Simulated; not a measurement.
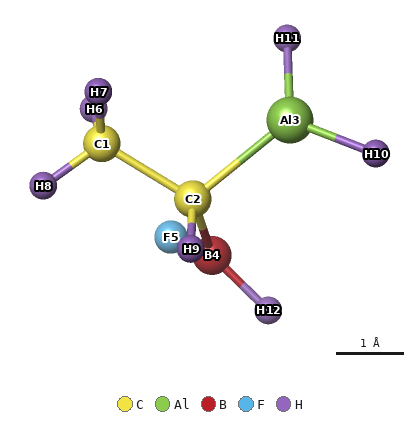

The structure as given in the input (ball-and-stick view, seen at a tilt; atoms are numbered from 1 in the order of the input). Sticks mark near contacts. Bond lengths as drawn: Al–C 1.91 Å, Al–H 1.47 to 1.54 Å, B–C 1.56 Å, B–F 1.29 Å, B–H 1.19 Å, C–C 1.61 Å and C–H 1.08 to 1.10 Å.

## Run report: C2H7AlBF, molecular dynamics (part 1 of 3)

System: C2H7AlBF.
Method: UKS B3LYP-D4/STO-3G.

It belongs to a series of runs on one base structure; here: dynamics from the last frame of an earlier run. Figures and captions count atoms from 1; the log counts them from 0 in places.

**Input**
```yaml
crystal:
  periodic: [false, false, false]
  atoms:
    - { symbol: C, position_ang: [-1.224859, 0.72035, -0.367509] }
    - { symbol: C, position_ang: [0.057977, -0.249648, -0.374386] }
    - { symbol: Al, position_ang: [0.133115, -1.204919, 1.27781] }
    - { symbol: B, position_ang: [1.449634, 0.418539, -0.628935] }
    - { symbol: F, position_ang: [1.584283, 1.689388, -0.441516] }
    - { symbol: H, position_ang: [-1.021782, 1.592756, 0.23453] }
    - { symbol: H, position_ang: [-2.118634, 0.299479, 0.075917] }
    - { symbol: H, position_ang: [-1.521401, 1.042526, -1.379403] }
    - { symbol: H, position_ang: [-0.018758, -0.933091, -1.203154] }
    - { symbol: H, position_ang: [0.781477, -2.601847, 1.342291] }
    - { symbol: H, position_ang: [-0.07151, -0.378491, 2.47534] }
    - { symbol: H, position_ang: [2.381033, -0.263951, -0.905167] }
magnetization:
  spin_polarized: true
basis:
  gaussian: { orbitals: STO-3G }
hamiltonian:
  xc: b3lyp
  dispersion: d4
md:
  timestep: 1.0
  n_steps: 32
  ensemble: nve
  temperature: 300.0
  initial_velocities: maxwell_boltzmann
  seed: 564122
  masses: [{ species: H, mass: 3.016 }]
```

Hardware: 1 thread of Arm Neoverse V1, 24 GiB of memory available, shared host.

Command:
```bash
dft run input.yaml --threads 1 --pin off --max-ram 2048MiB --backend cpu --events-out ev --progress --plain --runs-dir out
```

**What the program printed**
```
Engine: dft, aarch64-unknown-linux-gnu
Functional definition: B3LYP
  parameter a0 = 0.2
  parameter ax = 0.72
  parameter ac = 0.81
  exchange = (1 - a0 - ax)*slater_x + ax*b88_x + a0*exact_x
  correlation = (1 - ac)*vwn_rpa_c + ac*lyp_c
517 factors; integrals over basis functions are off by at most 3.4e-5 eV
mean field evaluation 1: about -12025.5585 eV, gradient 1.5e1 eV
mean field evaluation 2: about -12026.2611 eV, gradient 1.1e1 eV
mean field evaluation 4: about -12027.0093 eV, gradient 3.1e-1 eV
mean field evaluation 8: about -12026.9372 eV, gradient 3.0e-2 eV
mean field -12026.93721429 eV, -441.9817904742 hartree, gradient 3.6e-5 eV, S^2 0.000000; 0 other end points of the search recorded, 0 dependent functions left out
the calculation of the forces begins
reference -12026.93740891 eV, -441.9817976265 hartree; 23, 23 occupied and 13, 13 virtual orbitals, 517 factors
md step     0: t =     0.00 fs  T =   300.0 K  F+E_penalty+E_count = -12027.30568414 eV  E_kin = 0.387780 eV  conserved = -12026.91790414 eV  (24 SCF iters)
these checks for a lower state are left out or cut short: starts, cluster_reference, orbital_swaps, neighbouring_geometries, increment
517 factors; integrals over basis functions are off by at most 3.4e-5 eV
mean field evaluation 16: about -12027.0110 eV, gradient 3.1e-3 eV
mean field -12026.93847906 eV, -441.9818369536 hartree, gradient 6.9e-6 eV, S^2 0.000000; 0 other end points of the search recorded, 0 dependent functions left out
[... from here on the field's lines of each further geometry are left out, up to the last ...]
md step     1: t =     1.00 fs  T =   300.8 K  F+E_penalty+E_count = -12027.30672880 eV  E_kin = 0.388856 eV  conserved = -12026.91787297 eV  (26 SCF iters, 3 dispersion substeps)
md step     2: t =     2.00 fs  T =   300.7 K  F+E_penalty+E_count = -12027.30657255 eV  E_kin = 0.388709 eV  conserved = -12026.91786325 eV  (26 SCF iters, 3 dispersion substeps)
md step     3: t =     3.00 fs  T =   299.5 K  F+E_penalty+E_count = -12027.30511367 eV  E_kin = 0.387184 eV  conserved = -12026.91793007 eV  (26 SCF iters, 3 dispersion substeps)
md step     4: t =     4.00 fs  T =   296.6 K  F+E_penalty+E_count = -12027.30132661 eV  E_kin = 0.383353 eV  conserved = -12026.91797360 eV  (26 SCF iters, 3 dispersion substeps)
md step     5: t =     5.00 fs  T =   291.5 K  F+E_penalty+E_count = -12027.29468872 eV  E_kin = 0.376829 eV  conserved = -12026.91786014 eV  (26 SCF iters, 3 dispersion substeps)
md step     6: t =     6.00 fs  T =   285.8 K  F+E_penalty+E_count = -12027.28703251 eV  E_kin = 0.369435 eV  conserved = -12026.91759746 eV  (26 SCF iters, 3 dispersion substeps)
md step     7: t =     7.00 fs  T =   282.4 K  F+E_penalty+E_count = -12027.28238819 eV  E_kin = 0.365049 eV  conserved = -12026.91733914 eV  (26 SCF iters, 3 dispersion substeps)
md step     8: t =     8.00 fs  T =   284.3 K  F+E_penalty+E_count = -12027.28470031 eV  E_kin = 0.367447 eV  conserved = -12026.91725354 eV  (26 SCF iters, 3 dispersion substeps)
md step     9: t =     9.00 fs  T =   292.4 K  F+E_penalty+E_count = -12027.29531998 eV  E_kin = 0.377926 eV  conserved = -12026.91739391 eV  (26 SCF iters, 3 dispersion substeps)
md step    10: t =    10.00 fs  T =   305.2 K  F+E_penalty+E_count = -12027.31217232 eV  E_kin = 0.394500 eV  conserved = -12026.91767272 eV  (27 SCF iters, 3 dispersion substeps)
md step    11: t =    11.00 fs  T =   319.6 K  F+E_penalty+E_count = -12027.33103604 eV  E_kin = 0.413099 eV  conserved = -12026.91793739 eV  (27 SCF iters, 3 dispersion substeps)
md step    12: t =    12.00 fs  T =   332.4 K  F+E_penalty+E_count = -12027.34777837 eV  E_kin = 0.429680 eV  conserved = -12026.91809794 eV  (26 SCF iters, 3 dispersion substeps)
md step    13: t =    13.00 fs  T =   341.6 K  F+E_penalty+E_count = -12027.35975165 eV  E_kin = 0.441586 eV  conserved = -12026.91816558 eV  (25 SCF iters, 3 dispersion substeps)
md step    14: t =    14.00 fs  T =   346.3 K  F+E_penalty+E_count = -12027.36578359 eV  E_kin = 0.447621 eV  conserved = -12026.91816236 eV  (25 SCF iters, 3 dispersion substeps)
md step    15: t =    15.00 fs  T =   346.5 K  F+E_penalty+E_count = -12027.36596791 eV  E_kin = 0.447916 eV  conserved = -12026.91805214 eV  (25 SCF iters, 3 dispersion substeps)
md step    16: t =    16.00 fs  T =   343.7 K  F+E_penalty+E_count = -12027.36207682 eV  E_kin = 0.444226 eV  conserved = -12026.91785059 eV  (26 SCF iters, 3 dispersion substeps)
md step    17: t =    17.00 fs  T =   339.9 K  F+E_penalty+E_count = -12027.35712095 eV  E_kin = 0.439391 eV  conserved = -12026.91773027 eV  (26 SCF iters, 3 dispersion substeps)
md step    18: t =    18.00 fs  T =   336.5 K  F+E_penalty+E_count = -12027.35280678 eV  E_kin = 0.434936 eV  conserved = -12026.91787114 eV  (25 SCF iters, 3 dispersion substeps)
md step    19: t =    19.00 fs  T =   331.8 K  F+E_penalty+E_count = -12027.34705143 eV  E_kin = 0.428843 eV  conserved = -12026.91820873 eV  (27 SCF iters, 3 dispersion substeps)
md step    20: t =    20.00 fs  T =   322.1 K  F+E_penalty+E_count = -12027.33485067 eV  E_kin = 0.416367 eV  conserved = -12026.91848344 eV  (27 SCF iters, 3 dispersion substeps)
md step    21: t =    21.00 fs  T =   304.5 K  F+E_penalty+E_count = -12027.31208998 eV  E_kin = 0.393617 eV  conserved = -12026.91847265 eV  (26 SCF iters, 3 dispersion substeps)
md step    22: t =    22.00 fs  T =   279.1 K  F+E_penalty+E_count = -12027.27889980 eV  E_kin = 0.360745 eV  conserved = -12026.91815435 eV  (27 SCF iters, 3 dispersion substeps)
md step    23: t =    23.00 fs  T =   249.4 K  F+E_penalty+E_count = -12027.24010938 eV  E_kin = 0.322439 eV  conserved = -12026.91767057 eV  (27 SCF iters, 3 dispersion substeps)
md step    24: t =    24.00 fs  T =   221.2 K  F+E_penalty+E_count = -12027.20317210 eV  E_kin = 0.285965 eV  conserved = -12026.91720755 eV  (22 SCF iters, 3 dispersion substeps)
md step    25: t =    25.00 fs  T =   199.9 K  F+E_penalty+E_count = -12027.17529130 eV  E_kin = 0.258383 eV  conserved = -12026.91690869 eV  (22 SCF iters, 3 dispersion substeps)
md step    26: t =    26.00 fs  T =   189.0 K  F+E_penalty+E_count = -12027.16111591 eV  E_kin = 0.244265 eV  conserved = -12026.91685072 eV  (22 SCF iters, 3 dispersion substeps)
md step    27: t =    27.00 fs  T =   189.1 K  F+E_penalty+E_count = -12027.16147818 eV  E_kin = 0.244427 eV  conserved = -12026.91705114 eV  (27 SCF iters, 3 dispersion substeps)
md step    28: t =    28.00 fs  T =   197.8 K  F+E_penalty+E_count = -12027.17313302 eV  E_kin = 0.255670 eV  conserved = -12026.91746331 eV  (27 SCF iters, 3 dispersion substeps)
md step    29: t =    29.00 fs  T =   210.2 K  F+E_penalty+E_count = -12027.18962507 eV  E_kin = 0.271691 eV  conserved = -12026.91793407 eV  (27 SCF iters, 3 dispersion substeps)
md step    30: t =    30.00 fs  T =   221.0 K  F+E_penalty+E_count = -12027.20383238 eV  E_kin = 0.285637 eV  conserved = -12026.91819522 eV  (27 SCF iters, 3 dispersion substeps)
md step    31: t =    31.00 fs  T =   227.5 K  F+E_penalty+E_count = -12027.21205957 eV  E_kin = 0.294039 eV  conserved = -12026.91802032 eV  (27 SCF iters, 3 dispersion substeps)
the calculation of the forces begins
reference -12026.85148891 eV, -441.9786401248 hartree; 23, 23 occupied and 13, 13 virtual orbitals, 518 factors
518 factors; integrals over basis functions are off by at most 4.8e-5 eV
mean field evaluation 256: about -12026.9249 eV, gradient 4.7e-1 eV
mean field -12026.85129430 eV, -441.9786329727 hartree, gradient 5.1e-6 eV, S^2 0.000000; 1 other end points of the search recorded, 0 dependent functions left out
the calculation of the forces begins
reference -12026.85148891 eV, -441.9786401248 hartree; 23, 23 occupied and 13, 13 virtual orbitals, 518 factors
md step    32: t =    32.00 fs  T =   231.9 K  F+E_penalty+E_count = -12027.21720231 eV  E_kin = 0.299704 eV  conserved = -12026.91749807 eV  (24 SCF iters, 3 dispersion substeps)
```

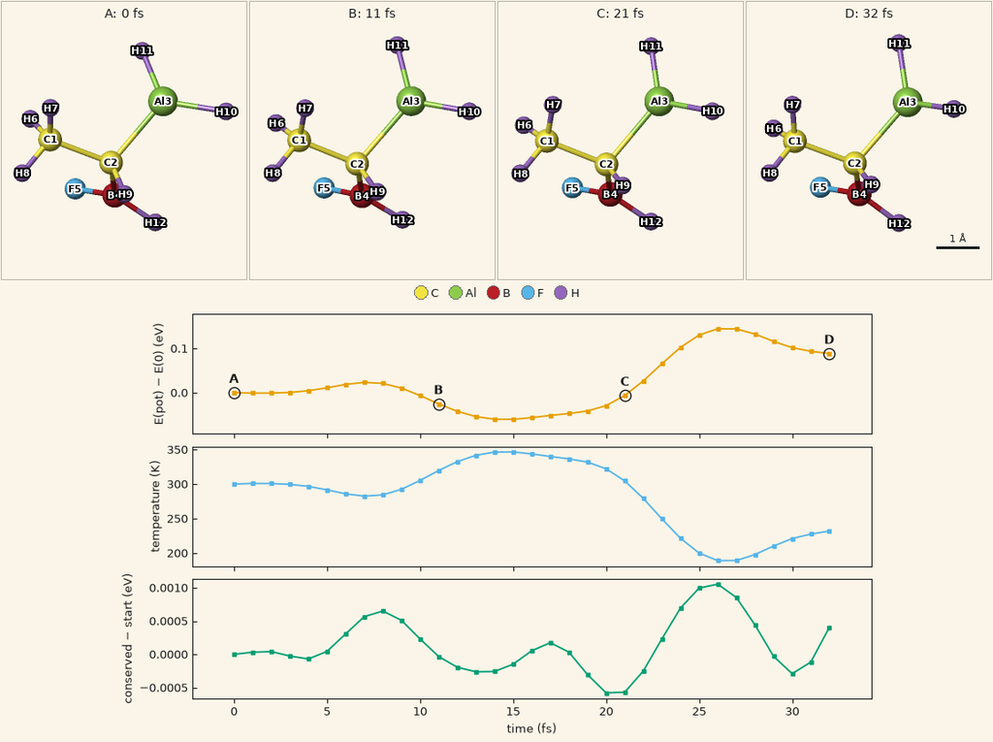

Frames of the molecular dynamics (ball-and-stick, seen at a tilt) above the curves, on which the letters mark them. The trajectory kept here has 33 frames over 32 fs. The temperature starts at 300 K, ranges from 189 to 347 K and averages 259 K over the second half. The potential energy ends 0.088 eV above its first value. The conserved quantity stays within 0.0016 eV. After an unweighted best fit of the last frame on the first, the root-mean-square displacement is 0.25 Å, and H10 has moved furthest (0.55 Å).

```
Total energy: -12027.21739693 eV, -441.9920869963 hartree
Atom 0 at    -1.220480     0.665317    -0.425784 Å, force     1.073505     0.552840     0.182479 eV/Å
Atom 1 at     0.034860    -0.276718    -0.416869 Å, force    -0.091570     1.622622     0.774651 eV/Å
Atom 2 at     0.224224    -1.162219     1.285579 Å, force    -1.116667    -0.277183     1.262869 eV/Å
Atom 3 at     1.420374     0.429658    -0.606452 Å, force    -0.445130     0.809817    -0.480950 eV/Å
Atom 4 at     1.600298     1.751264    -0.388465 Å, force    -0.257891    -1.568165    -0.118148 eV/Å
Atom 5 at    -0.931200     1.617637     0.012523 Å, force     0.103554     0.705500    -0.016119 eV/Å
Atom 6 at    -2.080979     0.363902     0.144139 Å, force    -0.776628    -0.930598     0.695196 eV/Å
Atom 7 at    -1.593122     0.850465    -1.431457 Å, force     0.078983     0.107670    -0.598637 eV/Å
Atom 8 at    -0.201513    -1.106816    -1.054426 Å, force     0.480070    -0.877948    -0.882770 eV/Å
Atom 9 at     0.116392    -2.643143     1.099990 Å, force     0.351819    -0.179893     0.204453 eV/Å
Atom 10 at     0.013292    -0.582061     2.717010 Å, force     0.467373    -0.117889    -1.191507 eV/Å
Atom 11 at     2.351102    -0.227257    -0.930434 Å, force     0.132582     0.153226     0.168483 eV/Å
Dipole moment:     0.007688    -0.030598     0.155261 e Å
```

**Trajectory as extended XYZ (Å, eV, eV/Å), 33 frames, from step=0 to step=32**
```
12
Properties=species:S:1:pos:R:3:forces:R:3 step=0 time_fs=0.0 energy=-12027.30568 temperature=300.0
C    -1.2249    0.7204   -0.3675    1.1909  -0.5710  -0.6146
C     0.0580   -0.2496   -0.3744   -1.0404   0.8370  -0.0785
Al    0.1331   -1.2049    1.2778    1.3654  -0.9461  -0.3274
B     1.4496    0.4185   -0.6289   -0.7008  -1.1497   0.4477
F     1.5843    1.6894   -0.4415    0.6475   1.6100   0.0416
H    -1.0218    1.5928    0.2345    0.3544   0.9342   0.2778
H    -2.1186    0.2995    0.0759   -0.5518  -0.8204   0.2785
H    -1.5214    1.0425   -1.3794    0.2636   0.0794   0.0044
H    -0.0188   -0.9331   -1.2032   -0.4820  -1.0493  -0.6054
H     0.7815   -2.6018    1.3423   -0.6475   0.6473  -0.0266
H    -0.0715   -0.3785    2.4753   -0.3963   0.1966   0.6943
H     2.3810   -0.2640   -0.9052   -0.0031   0.2318  -0.0918
12
Properties=species:S:1:pos:R:3:forces:R:3 step=1 time_fs=1.0 energy=-12027.30673 temperature=300.8
C    -1.2217    0.7187   -0.3696    1.1286  -0.1530  -0.2413
C     0.0583   -0.2452   -0.3786   -0.9949   0.8592   0.2200
Al    0.1322   -1.2022    1.2779    1.4544  -1.0283  -0.1510
B     1.4439    0.4196   -0.6363   -0.4888  -1.1635   0.5762
F     1.5842    1.6863   -0.4390    0.6239   1.7871   0.0357
H    -1.0179    1.6076    0.2340    0.2143   0.4157  -0.0554
H    -2.1125    0.2904    0.0767   -0.4920  -0.7430   0.3083
H    -1.5292    1.0312   -1.3788    0.2681   0.1404  -0.0981
H    -0.0120   -0.9347   -1.1939   -0.5693  -1.2383  -0.8412
H     0.7747   -2.6179    1.3348   -0.7496   0.8955  -0.0400
H    -0.0616   -0.3831    2.4960   -0.3616   0.0669   0.4457
H     2.3851   -0.2557   -0.8939   -0.0330   0.1613  -0.1589
12
Properties=species:S:1:pos:R:3:forces:R:3 step=2 time_fs=2.0 energy=-12027.30657 temperature=300.7
C    -1.2177    0.7170   -0.3718    0.9135   0.2357   0.1682
C     0.0579   -0.2401   -0.3827   -0.9341   0.6957   0.3446
Al    0.1317   -1.1999    1.2780    1.4956  -1.0204   0.0559
B     1.4377    0.4196   -0.6432   -0.2481  -1.0464   0.6995
F     1.5844    1.6841   -0.4365    0.5820   1.8473   0.0168
H    -1.0134    1.6238    0.2332    0.0736  -0.1133  -0.3741
H    -2.1080    0.2790    0.0786   -0.3192  -0.5932   0.2770
H    -1.5362    1.0203   -1.3785    0.2704   0.1916  -0.1868
H    -0.0070   -0.9402   -1.1874   -0.6320  -1.2713  -0.8961
H     0.7654   -2.6312    1.3272   -0.8116   1.0713  -0.0496
H    -0.0529   -0.3874    2.5182   -0.3239  -0.0777   0.1648
H     2.3890   -0.2469   -0.8831   -0.0662   0.0808  -0.2204
```

Run time: the B3LYP-D4/STO-3G dynamics run behind this (12 atoms in its input) took 2 min (wall time) on one thread of Arm Neoverse V1. The machine was shared with other jobs. The program was a development build.
